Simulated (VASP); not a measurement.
# Run report: WSeS, geometry relaxation (part 1 of 4)

- system: WSeS (P6₃mc, 6 atoms in the cell)
- method: Kohn-Sham DFT of a periodic cell, PBEsol with D3(BJ), VASP PAW PBE potentials, recommended, no spin polarisation (VASP 6.6.1)

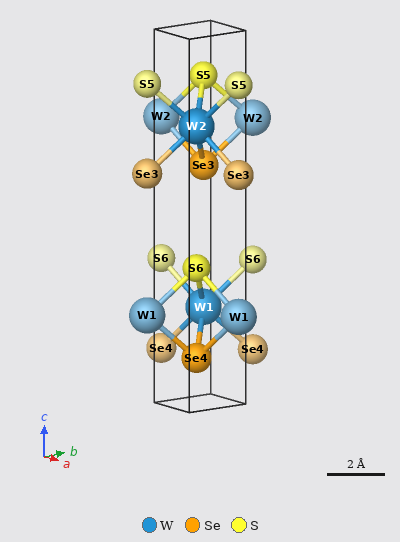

**Figure 1.** The structure as given in the input (ball-and-stick view of the cell of the calculation, seen slightly off an axis; neighbours outside the cell are drawn fainter; atoms are numbered from 1 in the order of the input). Near neighbours in the crystal (not all of them lie inside the picture): W has 3 S at 2.47 Å and 3 Se at 2.47 Å; Se has 3 W at 2.47 Å; S has 3 W at 2.47 Å.

## INCAR
```
SYSTEM = WSeS
PREC = Accurate
ENCUT = 200
EDIFF = 1E-7
ISMEAR = 0
SIGMA = 0.02
LREAL = .FALSE.
LASPH = .TRUE.
NELM = 100
ALGO = Normal
ISIF = 3
LWAVE = .FALSE.
LCHARG = .FALSE.
GGA = PS
IVDW = 12
IBRION = 2
NSW = 40
EDIFFG = -0.02
KPAR = 2
```

## KPOINTS
```
regular mesh
0
G
  9 9 2
  0 0 0
```

## POSCAR
```
WSeS
1.0
    3.2604501700      0.0000000000      0.0000000000
   -1.6302250900      2.8236326800      0.0000000000
    0.0000000000      0.0000000000     13.2889701400
W Se S
2 2 2
Direct
    0.3333333300      0.6666666700      0.2500000000
    0.6666666700      0.3333333300      0.7500000000
    0.3333333300      0.6666666700      0.6298049400
    0.6666666700      0.3333333300      0.1298049400
    0.3333333300      0.6666666700      0.8701950600
    0.6666666700      0.3333333300      0.3701950600
```

Run on 2 threads of Intel Xeon (Granite Rapids), 64 GiB of memory available, shared host.

Run as:
```bash
cat potpaw_PBE.64/W_sv/POTCAR potpaw_PBE.64/Se/POTCAR potpaw_PBE.64/S/POTCAR > POTCAR
mpirun -np 2 vasp_std > vasp.out
```

## OSZICAR
```
N       E                     dE             d eps       ncg     rms          rms(c)
DAV:   1     0.312085876417E+03    0.31209E+03   -0.18289E+04  1711   0.847E+02
DAV:   2    -0.329457830672E+02   -0.34503E+03   -0.33686E+03  1843   0.298E+02
DAV:   3    -0.500415371298E+02   -0.17096E+02   -0.16995E+02  1844   0.669E+01
DAV:   4    -0.504072301549E+02   -0.36569E+00   -0.36487E+00  1923   0.954E+00
DAV:   5    -0.504144616146E+02   -0.72315E-02   -0.72295E-02  1789   0.126E+00    0.376E+01
DAV:   6    -0.484576531353E+02    0.19568E+01   -0.11566E+01  1704   0.192E+01    0.164E+01
DAV:   7    -0.482262980149E+02    0.23136E+00   -0.40417E+00  1766   0.863E+00    0.641E+00
DAV:   8    -0.480652282276E+02    0.16107E+00   -0.65237E-01  1985   0.456E+00    0.161E+00
DAV:   9    -0.480656755025E+02   -0.44727E-03   -0.60822E-02  2019   0.121E+00    0.841E-01
DAV:  10    -0.480646623966E+02    0.10131E-02   -0.26576E-02  1900   0.103E+00    0.357E-01
DAV:  11    -0.480640519486E+02    0.61045E-03   -0.47384E-03  1847   0.413E-01    0.131E-01
DAV:  12    -0.480640522978E+02   -0.34920E-06   -0.18887E-04  1819   0.686E-02    0.644E-02
DAV:  13    -0.480640720827E+02   -0.19785E-04   -0.37368E-05  1827   0.329E-02    0.274E-02
DAV:  14    -0.480640741929E+02   -0.21103E-05   -0.14564E-05  2067   0.183E-02    0.904E-03
DAV:  15    -0.480640746554E+02   -0.46243E-06   -0.23164E-06  2067   0.911E-03    0.343E-03
DAV:  16    -0.480640747626E+02   -0.10719E-06   -0.20223E-07  1466   0.207E-03    0.620E-04
DAV:  17    -0.480640747637E+02   -0.11787E-08   -0.18963E-08  1234   0.717E-04
   1 F= -.50347957E+02 E0= -.50347957E+02  d E =-.503480E+02
       N       E                     dE             d eps       ncg     rms          rms(c)
DAV:   1    -0.540990360129E+02   -0.60350E+01   -0.39259E+02  1715   0.192E+02    0.430E+01
DAV:   2    -0.491162040815E+02    0.49828E+01   -0.55112E+01  1664   0.533E+01    0.127E+01
DAV:   3    -0.470487037907E+02    0.20675E+01   -0.52938E+00  1850   0.162E+01    0.600E+00
DAV:   4    -0.469419875959E+02    0.10672E+00   -0.75359E-01  1652   0.513E+00    0.456E+00
DAV:   5    -0.468945371043E+02    0.47450E-01   -0.98174E-02  1838   0.187E+00    0.282E+00
DAV:   6    -0.468650962430E+02    0.29441E-01   -0.80046E-02  1678   0.202E+00    0.521E-01
DAV:   7    -0.468640249042E+02    0.10713E-02   -0.14012E-02  1786   0.853E-01    0.209E-01
DAV:   8    -0.468640773370E+02   -0.52433E-04   -0.16191E-03  1755   0.289E-01    0.904E-02
DAV:   9    -0.468640781788E+02   -0.84179E-06   -0.39268E-05  1867   0.391E-02    0.575E-02
DAV:  10    -0.468640748497E+02    0.33292E-05   -0.15649E-05  1819   0.213E-02    0.277E-02
DAV:  11    -0.468640748454E+02    0.42255E-08   -0.28067E-06  1629   0.777E-03    0.691E-03
DAV:  12    -0.468640750137E+02   -0.16820E-06   -0.24040E-07  1259   0.359E-03    0.462E-03
DAV:  13    -0.468640750307E+02   -0.17006E-07   -0.98910E-08  1108   0.196E-03
   2 F= -.49612487E+02 E0= -.49612487E+02  d E =0.735471E+00
       N       E                     dE             d eps       ncg     rms          rms(c)
DAV:   1    -0.514983466828E+02   -0.46343E+01   -0.14883E+02  1680   0.132E+02    0.230E+01
DAV:   2    -0.491769744499E+02    0.23214E+01   -0.23711E+01  1659   0.336E+01    0.761E+00
DAV:   3    -0.485097329301E+02    0.66724E+00   -0.28006E+00  1904   0.871E+00    0.279E+00
DAV:   4    -0.484105451027E+02    0.99188E-01   -0.46914E-01  1720   0.383E+00    0.146E+00
DAV:   5    -0.483981537741E+02    0.12391E-01   -0.78867E-02  1917   0.175E+00    0.132E+00
DAV:   6    -0.483945019065E+02    0.36519E-02   -0.24437E-02  1812   0.803E-01    0.360E-01
DAV:   7    -0.483937297309E+02    0.77218E-03   -0.28890E-03  1850   0.363E-01    0.172E-01
DAV:   8    -0.483936706907E+02    0.59040E-04   -0.15512E-03  1924   0.193E-01    0.976E-02
DAV:   9    -0.483936761750E+02   -0.54843E-05   -0.26386E-04  1857   0.779E-02    0.497E-02
DAV:  10    -0.483936731834E+02    0.29916E-05   -0.40156E-05  1856   0.314E-02    0.301E-02
DAV:  11    -0.483936717332E+02    0.14502E-05   -0.12220E-05  1881   0.178E-02    0.692E-03
DAV:  12    -0.483936712452E+02    0.48803E-06   -0.26421E-06  1613   0.746E-03    0.576E-03
DAV:  13    -0.483936710728E+02    0.17236E-06   -0.26366E-07  1364   0.275E-03    0.248E-03
DAV:  14    -0.483936710823E+02   -0.94369E-08   -0.15620E-07  1164   0.190E-03
   3 F= -.50856148E+02 E0= -.50856148E+02  d E =-.508191E+00
       N       E                     dE             d eps       ncg     rms          rms(c)
DAV:   1    -0.483899498518E+02    0.37212E-02   -0.65488E-02  1617   0.265E+00    0.482E-01
DAV:   2    -0.483889460943E+02    0.10038E-02   -0.99464E-03  1672   0.695E-01    0.146E-01
DAV:   3    -0.483886549993E+02    0.29109E-03   -0.95922E-04  1912   0.168E-01    0.600E-02
DAV:   4    -0.483886185698E+02    0.36429E-04   -0.14511E-04  1670   0.729E-02    0.440E-02
DAV:   5    -0.483886143486E+02    0.42212E-05   -0.27846E-05  1941   0.330E-02    0.322E-02
DAV:   6    -0.483886135770E+02    0.77165E-06   -0.16264E-05  1835   0.194E-02    0.565E-03
DAV:   7    -0.483886134401E+02    0.13684E-06   -0.25720E-06  1859   0.108E-02    0.192E-03
DAV:   8    -0.483886133916E+02    0.48536E-07   -0.20788E-07  1266   0.257E-03
   4 F= -.50856831E+02 E0= -.50856831E+02  d E =-.508873E+00
       N       E                     dE             d eps       ncg     rms          rms(c)
DAV:   1    -0.483170841073E+02    0.71529E-01   -0.26173E+01  1552   0.489E+01    0.377E+00
DAV:   2    -0.484846450756E+02   -0.16756E+00   -0.35386E+00  1663   0.113E+01    0.222E+00
DAV:   3    -0.484550474901E+02    0.29598E-01   -0.18081E-01  1808   0.259E+00    0.130E+00
DAV:   4    -0.484458865016E+02    0.91610E-02   -0.33883E-02  1855   0.949E-01    0.719E-01
DAV:   5    -0.484450250630E+02    0.86144E-03   -0.84643E-03  1829   0.521E-01    0.202E-01
DAV:   6    -0.484446488384E+02    0.37622E-03   -0.15307E-03  1818   0.216E-01    0.184E-01
DAV:   7    -0.484446399688E+02    0.88696E-05   -0.62970E-04  1900   0.123E-01    0.619E-02
DAV:   8    -0.484446310229E+02    0.89459E-05   -0.51620E-05  1900   0.409E-02    0.251E-02
DAV:   9    -0.484446311535E+02   -0.13058E-06   -0.83843E-06  1837   0.132E-02    0.556E-03
DAV:  10    -0.484446313230E+02   -0.16951E-06   -0.24931E-06  1810   0.827E-03    0.365E-03
DAV:  11    -0.484446311742E+02    0.14881E-06   -0.21381E-07  1300   0.274E-03    0.244E-03
DAV:  12    -0.484446309691E+02    0.20507E-06   -0.27980E-07  1392   0.256E-03    0.303E-03
DAV:  13    -0.484446309825E+02   -0.13397E-07   -0.25175E-08  1017   0.927E-04
   5 F= -.50912905E+02 E0= -.50912905E+02  d E =-.560749E-01
       N       E                     dE             d eps       ncg     rms          rms(c)
DAV:   1    -0.484784373968E+02   -0.33806E-01   -0.49070E+00  1545   0.211E+01    0.166E+00
DAV:   2    -0.485104464348E+02   -0.32009E-01   -0.59301E-01  1656   0.468E+00    0.819E-01
DAV:   3    -0.485050940051E+02    0.53524E-02   -0.28102E-02  1843   0.109E+00    0.501E-01
DAV:   4    -0.485039409011E+02    0.11531E-02   -0.47129E-03  1778   0.369E-01    0.256E-01
DAV:   5    -0.485037994077E+02    0.14149E-03   -0.89968E-04  1812   0.169E-01    0.941E-02
DAV:   6    -0.485037684743E+02    0.30933E-04   -0.18947E-04  1791   0.788E-02    0.648E-02
DAV:   7    -0.485037652357E+02    0.32385E-05   -0.37470E-05  1875   0.328E-02    0.150E-02
DAV:   8    -0.485037646558E+02    0.57991E-06   -0.65722E-06  2006   0.138E-02    0.835E-03
DAV:   9    -0.485037646864E+02   -0.30601E-07   -0.83626E-07  1771   0.526E-03
   6 F= -.50972009E+02 E0= -.50972009E+02  d E =-.115179E+00
       N       E                     dE             d eps       ncg     rms          rms(c)
DAV:   1    -0.489035287274E+02   -0.39976E+00   -0.19488E+01  1593   0.325E+01    0.477E+00
DAV:   2    -0.486177125714E+02    0.28582E+00   -0.23539E+00  1671   0.993E+00    0.229E+00
DAV:   3    -0.485696081734E+02    0.48104E-01   -0.13697E-01  1861   0.192E+00    0.112E+00
DAV:   4    -0.485562127751E+02    0.13395E-01   -0.32507E-02  1688   0.959E-01    0.987E-01
DAV:   5    -0.485537429207E+02    0.24699E-02   -0.82941E-03  1773   0.634E-01    0.550E-01
DAV:   6    -0.485524016035E+02    0.13413E-02   -0.70381E-03  1878   0.409E-01    0.816E-02
DAV:   7    -0.485523934306E+02    0.81728E-05   -0.59464E-04  1752   0.129E-01    0.228E-02
DAV:   8    -0.485523933993E+02    0.31348E-07   -0.37049E-05  1822   0.321E-02    0.221E-02
DAV:   9    -0.485523937438E+02   -0.34449E-06   -0.29508E-06  1588   0.894E-03    0.107E-02
DAV:  10    -0.485523940302E+02   -0.28640E-06   -0.23059E-06  1652   0.792E-03    0.399E-03
DAV:  11    -0.485523942666E+02   -0.23641E-06   -0.52096E-07  1536   0.341E-03    0.256E-03
DAV:  12    -0.485523942684E+02   -0.18545E-08   -0.24591E-08  1066   0.104E-03
   7 F= -.51102164E+02 E0= -.51102164E+02  d E =-.130155E+00
       N       E                     dE             d eps       ncg     rms          rms(c)
DAV:   1    -0.490784316610E+02   -0.52604E+00   -0.32002E+01  1600   0.418E+01    0.613E+00
DAV:   2    -0.486122298986E+02    0.46620E+00   -0.39756E+00  1651   0.129E+01    0.293E+00
DAV:   3    -0.485267915028E+02    0.85438E-01   -0.25910E-01  1854   0.261E+00    0.134E+00
DAV:   4    -0.485049886738E+02    0.21803E-01   -0.57619E-02  1664   0.135E+00    0.125E+00
DAV:   5    -0.485015442624E+02    0.34444E-02   -0.11510E-02  1799   0.753E-01    0.657E-01
DAV:   6    -0.484992697435E+02    0.22745E-02   -0.10992E-02  1856   0.523E-01    0.121E-01
DAV:   7    -0.484992317831E+02    0.37960E-04   -0.10866E-03  1768   0.175E-01    0.346E-02
DAV:   8    -0.484992312317E+02    0.55148E-06   -0.66850E-05  1797   0.449E-02    0.307E-02
DAV:   9    -0.484992316606E+02   -0.42898E-06   -0.51819E-06  1806   0.122E-02    0.123E-02
DAV:  10    -0.484992321661E+02   -0.50546E-06   -0.50796E-06  1834   0.116E-02    0.277E-03
DAV:  11    -0.484992321989E+02   -0.32831E-07   -0.93207E-07  1681   0.483E-03
   8 F= -.51158109E+02 E0= -.51158109E+02  d E =-.186100E+00
       N       E                     dE             d eps       ncg     rms          rms(c)
DAV:   1    -0.487681786606E+02   -0.26895E+00   -0.10692E+01  1510   0.219E+01    0.333E+00
DAV:   2    -0.485762550349E+02    0.19192E+00   -0.16473E+00  1665   0.785E+00    0.207E+00
DAV:   3    -0.485455989734E+02    0.30656E-01   -0.92520E-02  1722   0.155E+00    0.801E-01
DAV:   4    -0.485338099034E+02    0.11789E-01   -0.32238E-02  1802   0.839E-01    0.445E-01
DAV:   5    -0.485325238122E+02    0.12861E-02   -0.53009E-03  1879   0.463E-01    0.320E-01
DAV:   6    -0.485322277294E+02    0.29608E-03   -0.16659E-03  1879   0.207E-01    0.661E-02
DAV:   7    -0.485322243643E+02    0.33650E-05   -0.17232E-04  1740   0.633E-02    0.223E-02
DAV:   8    -0.485322214871E+02    0.28772E-05   -0.31946E-05  1855   0.316E-02    0.616E-03
DAV:   9    -0.485322215773E+02   -0.90154E-07   -0.48048E-06  1822   0.120E-02    0.341E-03
DAV:  10    -0.485322217694E+02   -0.19210E-06   -0.55115E-07  1484   0.434E-03    0.542E-04
DAV:  11    -0.485322218284E+02   -0.59077E-07   -0.49300E-08  1087   0.118E-03
   9 F= -.51240284E+02 E0= -.51240284E+02  d E =-.821756E-01
       N       E                     dE             d eps       ncg     rms          rms(c)
DAV:   1    -0.493809351318E+02   -0.84871E+00   -0.39595E+01  1510   0.424E+01    0.637E+00
DAV:   2    -0.486718969688E+02    0.70904E+00   -0.58388E+00  1634   0.149E+01    0.393E+00
DAV:   3    -0.485652745888E+02    0.10662E+00   -0.32186E-01  1750   0.295E+00    0.144E+00
DAV:   4    -0.485260234388E+02    0.39251E-01   -0.96965E-02  1785   0.151E+00    0.893E-01
DAV:   5    -0.485198894887E+02    0.61340E-02   -0.20345E-02  1871   0.950E-01    0.604E-01
DAV:   6    -0.485186182961E+02    0.12712E-02   -0.62536E-03  1803   0.410E-01    0.177E-01
DAV:   7    -0.485186194145E+02   -0.11184E-05   -0.70692E-04  1761   0.126E-01    0.498E-02
DAV:   8    -0.485186083011E+02    0.11113E-04   -0.18824E-04  1894   0.748E-02    0.161E-02
DAV:   9    -0.485186062051E+02    0.20960E-05   -0.21207E-05  1851   0.244E-02    0.950E-03
DAV:  10    -0.485186068133E+02   -0.60820E-06   -0.91303E-07  1578   0.474E-03    0.161E-03
DAV:  11    -0.485186069175E+02   -0.10419E-06   -0.95519E-08  1157   0.155E-03    0.984E-04
DAV:  12    -0.485186069429E+02   -0.25421E-07   -0.14148E-08  1017   0.659E-04
  10 F= -.51324602E+02 E0= -.51324602E+02  d E =-.166493E+00
       N       E                     dE             d eps       ncg     rms          rms(c)
DAV:   1    -0.485512940726E+02   -0.32687E-01   -0.25739E+00  1495   0.110E+01    0.170E+00
DAV:   2    -0.485059251500E+02    0.45369E-01   -0.39598E-01  1695   0.393E+00    0.106E+00
DAV:   3    -0.484983748262E+02    0.75503E-02   -0.23557E-02  1788   0.779E-01    0.398E-01
DAV:   4    -0.484953891525E+02    0.29857E-02   -0.78612E-03  1766   0.434E-01    0.210E-01
DAV:   5    -0.484951332832E+02    0.25587E-03   -0.10476E-03  1886   0.210E-01    0.152E-01
DAV:   6    -0.484950767585E+02    0.56525E-04   -0.35202E-04  1833   0.958E-02    0.266E-02
DAV:   7    -0.484950746680E+02    0.20904E-05   -0.40172E-05  1747   0.321E-02    0.927E-03
DAV:   8    -0.484950744109E+02    0.25713E-06   -0.45718E-06  1894   0.115E-02    0.327E-03
DAV:   9    -0.484950745038E+02   -0.92871E-07   -0.55077E-07  1557   0.402E-03
  11 F= -.51326640E+02 E0= -.51326640E+02  d E =-.168531E+00
       N       E                     dE             d eps       ncg     rms          rms(c)
DAV:   1    -0.486992370106E+02   -0.20416E+00   -0.48628E+00  1517   0.196E+01    0.476E+00
DAV:   2    -0.486013697147E+02    0.97867E-01   -0.47589E-01  1570   0.504E+00    0.119E+00
DAV:   3    -0.485739386747E+02    0.27431E-01   -0.88671E-02  1854   0.155E+00    0.564E-01
DAV:   4    -0.485708035118E+02    0.31352E-02   -0.14869E-02  1699   0.726E-01    0.331E-01
DAV:   5    -0.485702296174E+02    0.57389E-03   -0.23688E-03  1938   0.298E-01    0.315E-01
DAV:   6    -0.485700683538E+02    0.16126E-03   -0.88089E-04  1797   0.146E-01    0.538E-02
DAV:   7    -0.485700266056E+02    0.41748E-04   -0.23827E-04  1846   0.110E-01    0.231E-02
DAV:   8    -0.485700272228E+02   -0.61717E-06   -0.17341E-05  1770   0.244E-02    0.144E-02
DAV:   9    -0.485700272059E+02    0.16938E-07   -0.84142E-07  1834   0.543E-03
  12 F= -.51345195E+02 E0= -.51345195E+02  d E =-.185555E-01
       N       E                     dE             d eps       ncg     rms          rms(c)
DAV:   1    -0.485670894235E+02    0.29378E-02   -0.35159E-01  1509   0.521E+00    0.130E+00
DAV:   2    -0.485600149125E+02    0.70745E-02   -0.34195E-02  1570   0.135E+00    0.315E-01
DAV:   3    -0.485580185780E+02    0.19963E-02   -0.59619E-03  1854   0.409E-01    0.151E-01
DAV:   4    -0.485578044681E+02    0.21411E-03   -0.10265E-03  1706   0.192E-01    0.967E-02
DAV:   5    -0.485577667457E+02    0.37722E-04   -0.15930E-04  1868   0.784E-02    0.869E-02
DAV:   6    -0.485577652935E+02    0.14522E-05   -0.59500E-05  1825   0.387E-02    0.136E-02
DAV:   7    -0.485577632640E+02    0.20295E-05   -0.14612E-05  1861   0.271E-02    0.564E-03
DAV:   8    -0.485577630012E+02    0.26287E-06   -0.11612E-06  1727   0.639E-03    0.327E-03
DAV:   9    -0.485577630426E+02   -0.41406E-07   -0.45894E-08  1087   0.143E-03
  13 F= -.51348046E+02 E0= -.51348046E+02  d E =-.214067E-01
       N       E                     dE             d eps       ncg     rms          rms(c)
DAV:   1    -0.485689909342E+02   -0.11228E-01   -0.19374E-01  1530   0.327E+00    0.332E-01
DAV:   2    -0.485657838131E+02    0.32071E-02   -0.18088E-02  1771   0.745E-01    0.245E-01
DAV:   3    -0.485650006077E+02    0.78321E-03   -0.24756E-03  1761   0.306E-01    0.147E-01
DAV:   4    -0.485647674458E+02    0.23316E-03   -0.52001E-04  1748   0.124E-01    0.107E-01
DAV:   5    -0.485647430455E+02    0.24400E-04   -0.14317E-04  1837   0.661E-02    0.292E-02
DAV:   6    -0.485647322687E+02    0.10777E-04   -0.42604E-05  1796   0.347E-02    0.900E-03
DAV:   7    -0.485647315686E+02    0.70005E-06   -0.48252E-06  1769   0.116E-02    0.334E-03
DAV:   8    -0.485647315290E+02    0.39610E-07   -0.37012E-07  1527   0.295E-03
  14 F= -.51351967E+02 E0= -.51351967E+02  d E =-.392025E-02
       N       E                     dE             d eps       ncg     rms          rms(c)
DAV:   1    -0.485678961483E+02   -0.31646E-02   -0.50484E-02  1537   0.167E+00    0.170E-01
DAV:   2    -0.485670556297E+02    0.84052E-03   -0.47478E-03  1764   0.381E-01    0.126E-01
```

Time and hardware: the PBEsol+D3(BJ) cell relaxation behind this (6 atoms in its input) took 2.3 min on 2 MPI ranks of Intel Xeon 6975P-C (Granite Rapids). The machine was shared, so the time is rough.
